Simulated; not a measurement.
# HfSi (model cell, started as CsCl type): a soft mode frozen in, part 2 of 3

Wanted: the energy along a soft mode of HfSi (model cell, started as CsCl type) and the structure at the end.

DFT LDA, scalar-relativistic, plane waves, PAW.

So far, highest frequency on the path or at a solved wavevector (cm⁻¹): step 2 (the dispersion) 250. Also lowest frequency on the path (cm⁻¹): step 2 -97.1.

The structure was built from a prototype and need not be the compound's stable phase.

## Step 5: Energy along the mode, all amplitudes (two of the runs are shown above)

An imaginary frequency means negative curvature, so the energy should fall and then rise again as anharmonic terms take over.

Numbers from this step:

| Property | Result |
| --- | --- |
| depth at the lowest point sampled | 80.77 meV/atom |
| largest atomic shift at that point | 0.6 Å |

Table of energy from the parent by largest atomic shift:

```csv
largest atomic shift (Å),energy from the parent (meV/atom)
0.000,0
0.040,-0.893
0.080,-3.58
0.140,-10.8
0.220,-24.9
0.320,-45.0
0.450,-67.7
0.600,-80.8
```

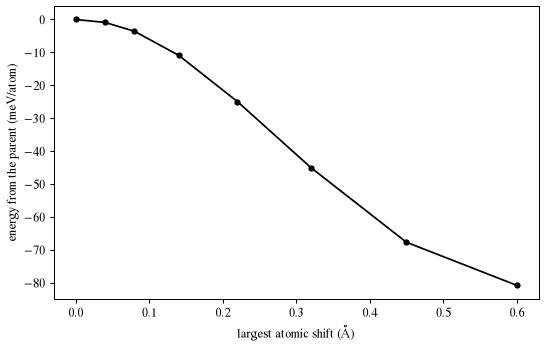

Energy from the parent against largest atomic shift.

Displacement at unit largest shift by atom:

```csv
atom,x (Å),y (Å),z (Å),size
Hf1,0.000,-0.522,0.522,0.738
Hf2,0.000,0.000,0.000,0.000
Hf3,0.000,0.522,-0.522,0.738
Hf4,0.000,0.000,0.000,0.000
Si5,0.000,0.000,0.000,0.000
Si6,0.000,0.707,-0.707,1.000
Si7,0.000,0.000,0.000,0.000
Si8,0.000,-0.707,0.707,1.000
```

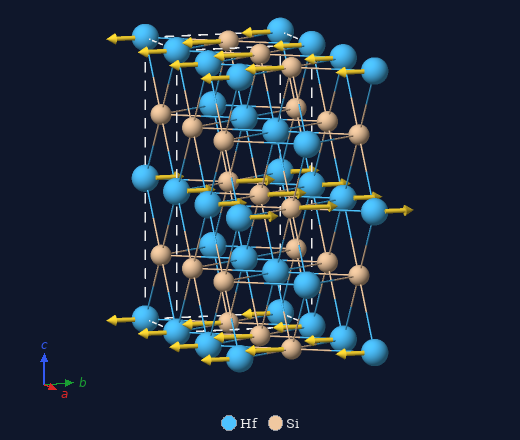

Displacement at unit largest shift as arrows, the longest 1.000 Å. 3×1×1 cells are drawn. Some periodic images of atoms are drawn too.

The lowest of the steps tried is the last one, at 0.6 Å, 80.8 meV/atom below the parent; the bottom of the well need not coincide with a step.

## Step 6: Relaxing from the distorted cell

Starting from the lowest point found, all atoms and the cell are let go, so that strain and other modes of the same symmetry can join in.

File input.yaml:

```yaml
crystal:
  lattice:
    - [3.2232760924, 0.0, 0.0]
    - [0.0, 3.2232760924, -3.2232760924]
    - [0.0, 6.4465521849, 6.4465521849]
  atoms:
    - { symbol: Hf, position: [0.0, -0.0972237607, 0.0] }
    - { symbol: Hf, position: [0.0, 0.5, 0.25] }
    - { symbol: Hf, position: [0.0, 0.0972237607, 0.5] }
    - { symbol: Hf, position: [0.0, 0.5, 0.75] }
    - { symbol: Si, position: [0.5, 0.0, 0.25] }
    - { symbol: Si, position: [0.5, 0.6316251095, 0.5] }
    - { symbol: Si, position: [0.5, 0.0, 0.75] }
    - { symbol: Si, position: [0.5, 0.3683748905, 0.0] }
kpoints:
  mp_grid: { grid: [12, 8, 4] }
hamiltonian:
  xc: lda
scf:
  occupations: { method: methfessel_paxton, width: 0.2 }
output:
  forces: true
  stress: true
  eigenvalues: true
relax:
  adjacent_minimum: "off"
  f_tol: 0.002
  max_steps: 120
  cell: { stress_tol: 0.03 }
```

On the command line:

```bash
$ dft run input.yaml --threads 4 --pin off --max-ram 7168MiB --backend cpu --events-out ev --progress --plain --runs-dir out
```

Numbers of over 12 decimals in the logs are rounded to 6 here.

Log:

```text
[...]
Crystal: 8 atoms, lattice volume = 133.953 Å³
Basis set: ecut = 420 eV, 2667 PW (Γ)
Bands: 72, of which v1, the nominal top of the filled ones, is band 60 counted from 1 (59 counted from 0)
Symmetry: 8 space group operations
[...]
k-points: 105 of 384
[...]
SCF iter   1: F=—  HF=-64345.257763 eV  |F-HF|=—  |Δ(HF+E_count)|=         —  Δρ=7.35e-3  dr2=7.73e-2  ethr=1.77e-3  ⟨swp⟩=5.9  Hψ=25816  notcnv=0
[...]
SCF iter   9: F=-64345.238914 eV  HF=-64345.238914 eV  |F-HF|=1.83e-9  |Δ(HF+E_count)|=   4.01e-8  S|Δr|=    0.00e0  Δρ=1.65e-6  dr2=3.82e-9  ethr=8.33e-11  ⟨swp⟩=10.3  Hψ=32691  notcnv=0
SCF 1 converged in 9 iterations: F = -64345.238914 eV  dr2 = 3.82e-9
[...]
relax step   1: F+E_penalty+E_count = -64345.23891410 eV  Δ(F+E_penalty+E_count) = +0.000e0 eV  max|allowed force component| = 6.734e-1 eV/Å  Δτ_max = 0.0000 Å  P = -1.206 GPa  Ω = 133.953 Å³  (9 SCF iters, dr2 threshold 1.00e-7 eV, accepted)
Crystal: 8 atoms, lattice volume = 129.225 Å³
Basis set: ecut = 420 eV, 2511 PW (Γ)
[...]
SCF iter   8: F=-64345.190441 eV  HF=-64345.190441 eV  |F-HF|=1.12e-8  |Δ(HF+E_count)|=   4.24e-6  S|Δr|=    0.00e0  Δρ=8.76e-6  dr2=1.24e-7  ethr=6.67e-10  ⟨swp⟩=8.4  Hψ=37720  notcnv=0
SCF 2 converged in 8 iterations: F = -64345.190441 eV  dr2 = 1.24e-7
relax step   2: F+E_penalty+E_count = -64345.19044140 eV  Δ(F+E_penalty+E_count) = +4.847e-2 eV  max|allowed force component| = 8.497e-1 eV/Å  Δτ_max = 0.1941 Å  P = +4.648 GPa  Ω = 129.225 Å³  energy of the carried Pulay correction = +1.245e-3 eV  (8 SCF iters, dr2 threshold 8.00e-7 eV, rejected (line search))
Crystal: 8 atoms, lattice volume = 132.842 Å³
Basis set: ecut = 420 eV, 2607 PW (Γ)
[...]
SCF iter  12: F=-64345.349292 eV  HF=-64345.349292 eV  |F-HF|=2.18e-11  |Δ(HF+E_count)|=  3.64e-11  S|Δr|=    0.00e0  Δρ=3.94e-8  dr2=2.39e-12  ethr=1.00e-12  ⟨swp⟩=6.2  Hψ=37876  notcnv=0
[...]
SCF 3 converged in 12 iterations: F = -64345.349292 eV  dr2 = 2.39e-12
relax step   3: F+E_penalty+E_count = -64345.34929185 eV  Δ(F+E_penalty+E_count) = -1.104e-1 eV  max|allowed force component| = 4.024e-2 eV/Å  Δτ_max = 0.0888 Å  P = -0.061 GPa  Ω = 132.842 Å³  energy of the carried Pulay correction = +2.886e-4 eV  (12 SCF iters, accepted)
[... from here on, the SCF cycles and remarks between the steps are left out ...]
relax step   4: F+E_penalty+E_count = -64345.38690856 eV  Δ(F+E_penalty+E_count) = -3.762e-2 eV  max|allowed force component| = 4.678e-2 eV/Å  Δτ_max = 0.0373 Å  P = +0.441 GPa  Ω = 132.534 Å³  energy of the carried Pulay correction = +3.690e-4 eV  (7 SCF iters, dr2 threshold 8.00e-7 eV, accepted)
relax step   5: F+E_penalty+E_count = -64345.43980150 eV  Δ(F+E_penalty+E_count) = -5.289e-2 eV  max|allowed force component| = 1.268e-1 eV/Å  Δτ_max = 0.0392 Å  P = +1.392 GPa  Ω = 132.256 Å³  energy of the carried Pulay correction = +4.419e-4 eV  (8 SCF iters, dr2 threshold 8.00e-7 eV, accepted)
relax step   6: F+E_penalty+E_count = -64345.44100108 eV  Δ(F+E_penalty+E_count) = -1.200e-3 eV  max|allowed force component| = 1.132e-1 eV/Å  Δτ_max = 0.0850 Å  P = +0.505 GPa  Ω = 133.658 Å³  energy of the carried Pulay correction = +7.630e-5 eV  (7 SCF iters, dr2 threshold 8.00e-7 eV, accepted)
relax step   7: F+E_penalty+E_count = -64345.52733455 eV  Δ(F+E_penalty+E_count) = -8.633e-2 eV  max|allowed force component| = 1.921e-1 eV/Å  Δτ_max = 0.1195 Å  P = -2.869 GPa  Ω = 135.657 Å³  energy of the carried Pulay correction = -4.380e-4 eV  (7 SCF iters, dr2 threshold 8.00e-7 eV, accepted)
relax step   8: F+E_penalty+E_count = -64345.65172731 eV  Δ(F+E_penalty+E_count) = -1.244e-1 eV  max|allowed force component| = 3.528e-2 eV/Å  Δτ_max = 0.0538 Å  P = +2.959 GPa  Ω = 129.120 Å³  energy of the carried Pulay correction = +1.274e-3 eV  (7 SCF iters, dr2 threshold 8.00e-7 eV, accepted)
relax step   9: F+E_penalty+E_count = -64345.71145738 eV  Δ(F+E_penalty+E_count) = -5.973e-2 eV  max|allowed force component| = 1.331e-1 eV/Å  Δτ_max = 0.1710 Å  P = -2.326 GPa  Ω = 134.732 Å³  energy of the carried Pulay correction = -2.011e-4 eV  (7 SCF iters, dr2 threshold 8.00e-7 eV, accepted)
relax step  10: F+E_penalty+E_count = -64345.77264998 eV  Δ(F+E_penalty+E_count) = -6.119e-2 eV  max|allowed force component| = 1.040e-1 eV/Å  Δτ_max = 0.1278 Å  P = -1.621 GPa  Ω = 134.404 Å³  energy of the carried Pulay correction = -1.165e-4 eV  (7 SCF iters, dr2 threshold 8.00e-7 eV, accepted)
relax step  11: F+E_penalty+E_count = -64345.80132568 eV  Δ(F+E_penalty+E_count) = -2.868e-2 eV  max|allowed force component| = 4.910e-2 eV/Å  Δτ_max = 0.1939 Å  P = +0.318 GPa  Ω = 132.919 Å³  energy of the carried Pulay correction = +2.686e-4 eV  (7 SCF iters, dr2 threshold 8.00e-7 eV, accepted)
relax step  12: F+E_penalty+E_count = -64345.82312582 eV  Δ(F+E_penalty+E_count) = -2.180e-2 eV  max|allowed force component| = 8.688e-3 eV/Å  Δτ_max = 0.0212 Å  P = -0.037 GPa  Ω = 133.054 Å³  energy of the carried Pulay correction = +2.333e-4 eV  (6 SCF iters, dr2 threshold 8.00e-7 eV, accepted)
relax step  13: F+E_penalty+E_count = -64345.82327871 eV  Δ(F+E_penalty+E_count) = -1.529e-4 eV  max|allowed force component| = 2.012e-4 eV/Å  Δτ_max = 0.0055 Å  P = -0.003 GPa  Ω = 133.010 Å³  energy of the carried Pulay correction = +2.448e-4 eV  (5 SCF iters, dr2 threshold 5.59e-8 eV, accepted)
relax step  14: F+E_penalty+E_count = -64345.82802574 eV  Δ(F+E_penalty+E_count) = -4.747e-3 eV  max|allowed force component| = 1.676e-4 eV/Å  Δτ_max = 0.0000 Å  P = +0.043 GPa  Ω = 133.010 Å³  stress off target by 7.48e-2 GPa  SCF on the basis re-selected at this cell (its energy is not comparable with the rows above)  (7 SCF iters)
relax step  15: F+E_penalty+E_count = -64345.82803360 eV  Δ(F+E_penalty+E_count) = -7.863e-6 eV  max|allowed force component| = 6.952e-5 eV/Å  Δτ_max = 0.0002 Å  P = +0.001 GPa  Ω = 133.054 Å³  energy of the carried Pulay correction = -9.800e-6 eV  (4 SCF iters, dr2 threshold 1.40e-8 eV, accepted)
[...]
SCF iter   5: F=-64345.828044 eV  HF=-64345.828044 eV  |F-HF|=0.00e0  |Δ(HF+E_count)|=  1.46e-11  S|Δr|=    0.00e0  Δρ=5.53e-8  dr2=3.21e-12  ethr=1.00e-12  ⟨swp⟩=6.6  Hψ=36210  notcnv=0
SCF 16 converged in 5 iterations: F = -64345.828044 eV  dr2 = 3.21e-12
relax step  16: F+E_penalty+E_count = -64345.82804403 eV  Δ(F+E_penalty+E_count) = -1.043e-5 eV  max|allowed force component| = 7.206e-5 eV/Å  Δτ_max = 0.0000 Å  P = +0.001 GPa  Ω = 133.054 Å³  stress off target by 2.24e-3 GPa  SCF on the basis re-selected at this cell (its energy is not comparable with the rows above)  (5 SCF iters)
[...]
SCF converged after 5 iterations
[...]
Free energy (F): -64345.828044 eV
[...]
Internal energy: -64345.834184 eV  (E = F + TS)
E sigma→0 (E₀):  -64345.829579 eV
Entropy (-TS):   0.006140 eV (0.768 meV/atom)
Fermi energy:    17.762303 eV
[...]
--- Forces (eV/Å), atoms counted from 1 ---
  atom   1  Hf     0.00000000    -0.00007206     0.00007206
  atom   2  Hf    -0.00000000     0.00000000    -0.00000000
  atom   3  Hf    -0.00000000     0.00007206    -0.00007206
  atom   4  Hf    -0.00000000     0.00000000     0.00000000
  atom   5  Si     0.00000000    -0.00000000     0.00000000
  atom   6  Si     0.00000000    -0.00005187     0.00005187
  atom   7  Si     0.00000000    -0.00000000     0.00000000
  atom   8  Si    -0.00000000     0.00005187    -0.00005187
  max |Σ_I F_I| component: 1.36e-20 eV/Å
--- Stress (GPa, compression-positive) ---
       -0.000133       0.000000       0.000000
        0.000000       0.001740      -0.000501
        0.000000      -0.000501       0.001740
  P = ⅓ Tr σ = 0.0011 GPa (0.011 kbar)
--- Band table (eV; the first three rows and the last of 105) ---
  k-point 0: bands = [... 56 lower, 15.6403, 16.6453, 16.6453, 18.3951, 18.3951, 19.9357, 21.0145, 21.0145, ... 8 higher]
  k-point 1: bands = [... 56 lower, 15.5592, 16.5129, 16.7063, 17.7250, 18.6502, 20.1473, 20.4381, 21.2493, ... 8 higher]
  k-point 2: bands = [... 56 lower, 16.1678, 16.1678, 16.9577, 16.9577, 19.3001, 19.3001, 21.0284, 21.0284, ... 8 higher]
  k-point 104: bands = [... 56 lower, 16.9353, 16.9353, 16.9353, 16.9353, 18.4358, 18.4358, 18.4358, 18.4358, ... 8 higher]
--- Relaxed structure (14 steps of the walk, 13 accepted, 2 SCFs on fresh bases) ---
  F+E_penalty+E_count = -64345.82804403 eV   max|allowed force component| = 7.206e-5 eV/Å   (the final SCF, on the basis selected at the relaxed cell)
  cell:  # Å, volume = 133.0537 Å³
    - [2.784772, 0, 0]
    - [0, 3.456109, -3.456109]
    - [0, 6.912258, 6.912258]
  atoms:
    - { symbol: Hf, position: [0, 4.566636705345782e-6, 0.0] }
    - { symbol: Hf, position: [0, 0.500000, 0.25] }
    - { symbol: Hf, position: [0, -4.566636705005678e-6, 0.5] }
    - { symbol: Hf, position: [0, 0.500000, 0.75] }
    - { symbol: Si, position: [0.5, 0.0, 0.250000] }
    - { symbol: Si, position: [0.5, 0.499998, 0.500000] }
    - { symbol: Si, position: [0.5, 0.0, 0.75] }
    - { symbol: Si, position: [0.5, 0.500002, 0.0] }
```

Wall time 5.3 min (4 threads of Arm Neoverse V2, shared host); peak memory 1 GiB.

The steps of the relaxation:

```csv
step,energy less that of the first step (eV),largest force component (eV/Å),pressure (GPa),volume (Å³)
1,0.0000,0.6734,-1.21,133.95
2,0.0485,0.8497,4.65,129.23
3,-0.1104,0.0402,-0.06,132.84
4,-0.1480,0.0468,0.44,132.53
5,-0.2009,0.1268,1.39,132.26
6,-0.2021,0.1132,0.51,133.66
7,-0.2884,0.1921,-2.87,135.66
8,-0.4128,0.0353,2.96,129.12
9,-0.4725,0.1331,-2.33,134.73
10,-0.5337,0.1040,-1.62,134.40
11,-0.5624,0.0491,0.32,132.92
12,-0.5842,0.0087,-0.04,133.05
13,-0.5844,0.0002,0.00,133.01
14*,-0.5891,0.0002,0.04,133.01
15,-0.5891,0.0001,0.00,133.05
16*,-0.5891,0.0001,0.00,133.05
```

Relaxation steps marked * repeat the geometry before them on a plane-wave basis chosen anew for their cell, so energy and pressure can jump there. Relaxation step 2 was tried and not accepted.

Forces are held to the 8 operations that the run works with; a distortion that breaks them can't arise in this run.

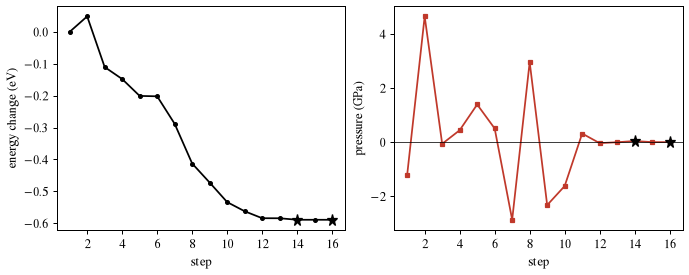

Energy and pressure along the relaxation. Stars mark steps on a basis chosen anew.

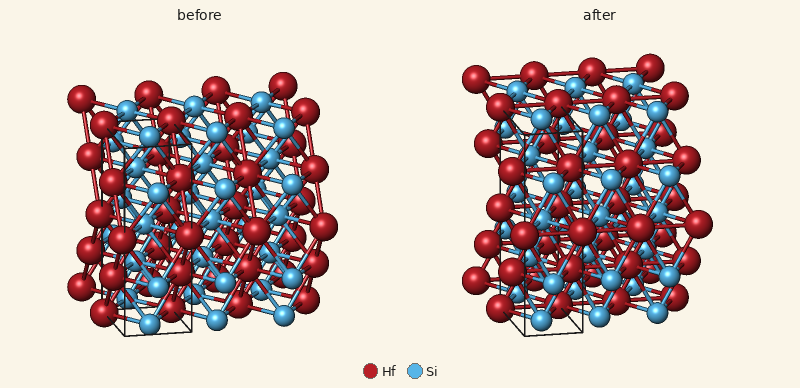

The structure before and after the relaxation, drawn at the same scale.

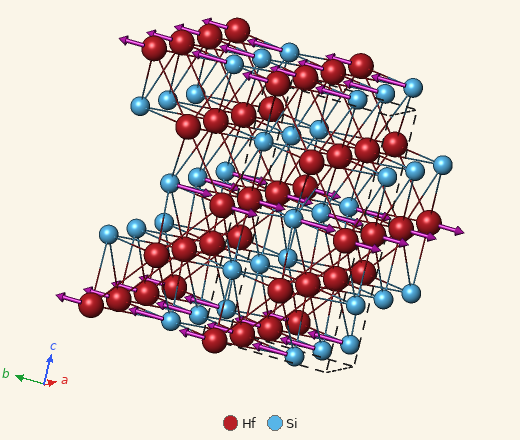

Displacements in the relaxation, exaggerated, measured against the changing cell; the longest in the cell stands for 0.64 Å. 3×2×1 cells are drawn. Some periodic images of atoms are drawn too.

```csv
cell as run,before,after,change
a (Å),3.223,2.785,-13.6 %
b (Å),4.558,4.888,+7.2 %
c (Å),9.117,9.775,+7.2 %
volume (Å³/atom),16.74,16.63,-0.7 %
```

The atoms that moved most (Å, as changes of fractional coordinates times the final cell):

```csv
atom,dx,dy,dz,length
Si6,0.000,-0.455,0.455,0.643
Si8,0.000,0.455,-0.455,0.643
Hf1,0.000,0.336,-0.336,0.475
Hf3,0.000,-0.336,0.336,0.475
```

Final coordinates:

```xyz
8
Lattice="2.7848 0.0000 0.0000 0.0000 3.4561 -3.4561 0.0000 6.9123 6.9123" Properties=species:S:1:pos:R:3 pbc="T T T"
Hf    0.0000    0.0000    0.0000
Hf    0.0000    3.4561    0.0000
Hf    0.0000    3.4561    3.4561
Hf    0.0000    6.9122    3.4561
Si    1.3924    1.7281    1.7281
Si    1.3924    5.1842    1.7281
Si    1.3924    5.1842    5.1842
Si    1.3924    1.7281   -1.7281
```

This step gave:

- pressure: 0.001116 GPa
- volume per atom: 16.63 Å³

The distorted start has space group Pmma; the relaxation ends in P4/mmm.

## Step 7: The new phase in its own primitive cell

The relaxed structure is symmetrised, reduced to its primitive cell and relaxed tightly, as its phonons need.

System of this step: HfSi (model cell, started as CsCl type). Symmetry: P4/mmm, No. 123, tetragonal system. Conventional cell: a = 3.456 Å, b = 3.456 Å, c = 2.785 Å, α = 90.00°, β = 90.00°, γ = 90.00°. Nearest to Hf lie 2 Hf at 2.78 Å and 8 Si at 2.81 Å. Nearest to Si lie 2 Si at 2.78 Å and 8 Hf at 2.81 Å. Farther neighbours are not listed.

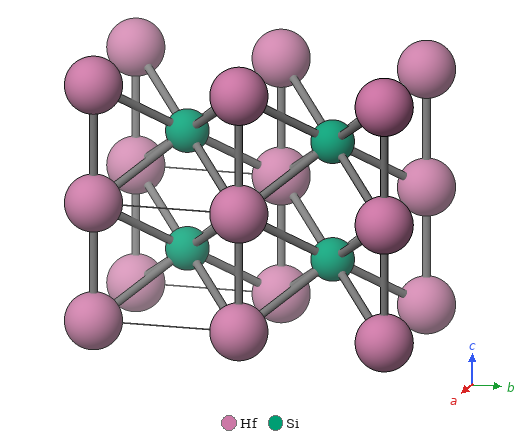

The cell of this step (hafnium pink, silicon teal). 1×2×2 cells are drawn. Some periodic images of atoms are drawn too.

input.yaml, the sections that differ from step 6:

```yaml
crystal:
  lattice:
    - [3.4561191833, 0.0, 0.0]
    - [0.0, 3.4561191833, 0.0]
    - [0.0, 0.0, 2.7847722006]
  atoms:
    - { symbol: Hf, position: [0.0, 0.0, 0.0] }
    - { symbol: Si, position: [0.5, 0.5, 0.5] }
kpoints:
  mp_grid: { grid: [12, 12, 16] }
relax:
  adjacent_minimum: "off"
  f_tol: 0.001
  max_steps: 60
  cell: { stress_tol: 0.01 }
# hamiltonian, scf, output: as in step 6
```

Log:

```text
[...]
Crystal: 2 atoms, lattice volume = 33.263 Å³
Basis set: ecut = 420 eV, 645 PW (Γ)
Bands: 19, of which v1, the nominal top of the filled ones, is band 15 counted from 1 (14 counted from 0)
Symmetry: 16 space group operations
[...]
k-points: 252 of 2304
[...]
k-point 251: bands = [... 11 lower, 12.8545, 13.1505, 13.1505, 13.8520, 20.9794, 20.9794, 22.8657, 23.2521]
--- Relaxed structure (3 steps of the walk, 3 accepted, 1 SCFs on fresh bases) ---
[...]
cell:  # Å, volume = 33.2379 Å³
    - [3.448637, 0, 0]
    - [0, 3.448637, 0]
    - [0, 0, 2.794722]
  atoms:
    - { symbol: Hf, position: [0, 0, 0] }
    - { symbol: Si, position: [0.5, 0.5, 0.5] }
[key lines of the parts left out:]
SCF converged after 6 iterations
Free energy (F): -16086.452169 eV
Fermi energy:    17.818404 eV
P = ⅓ Tr σ = 0.0019 GPa (0.019 kbar)
```

Wall time 9.1 s (4 threads); peak memory 0.45 GiB; 34 s of CPU time.

Step by step:

```csv
step,energy less that of the first step (eV),largest force component (eV/Å),pressure (GPa),volume (Å³)
1,0.0000,0.0000,-0.05,33.26
2,-0.0002,0.0000,0.23,33.18
3,-0.0005,0.0000,0.00,33.24
4*,-0.0005,0.0000,0.00,33.24
```

Relaxation steps marked * repeat the geometry before them on a plane-wave basis chosen anew for their cell, so energy and pressure can jump there.

Forces are held to the 16 operations that the run works with; a distortion that breaks them can't arise in this run.

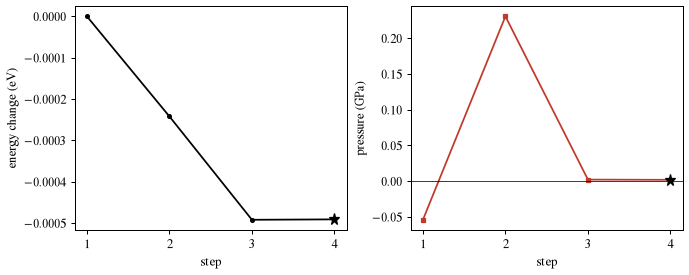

Energy and pressure along the relaxation. Stars mark steps on a basis chosen anew.

```csv
"conventional cell, symmetrised",before,after,change
a (Å),3.456,3.449,-0.2 %
b (Å),3.456,3.449,-0.2 %
c (Å),2.785,2.795,+0.4 %
volume (Å³/atom),16.63,16.62,-0.1 %
```

Final coordinates:

```cif
data_structure
_symmetry_space_group_name_H-M 'P 1'
_symmetry_Int_Tables_number 1
_cell_length_a 3.4486
_cell_length_b 3.4486
_cell_length_c 2.7947
_cell_angle_alpha 90.000
_cell_angle_beta 90.000
_cell_angle_gamma 90.000
_cell_volume 33.24
loop_
_atom_site_label
_atom_site_type_symbol
_atom_site_fract_x
_atom_site_fract_y
_atom_site_fract_z
_atom_site_occupancy
Hf1 Hf 0.00000 0.00000 0.00000 1
Si2 Si 0.50000 0.50000 0.50000 1
```

This step gave:

```
pressure        : 0.001916 GPa
volume per atom : 16.62 Å³
```

The forces vanish by symmetry and the pressure is 0.002 GPa, within the tolerances set. The cell now holds 16.62 Å³/atom.

[end of part 2 of 3]

[Logs are printed without paths, hosts, clocks, repeated set-up lines and the standing remarks that a program may print on its own settings, such as how far it seeks lower states.]

[Hosts, paths, dates, database ids (printed as entryN), source tags and the programs' standing remarks are cut or masked in the printed files.]
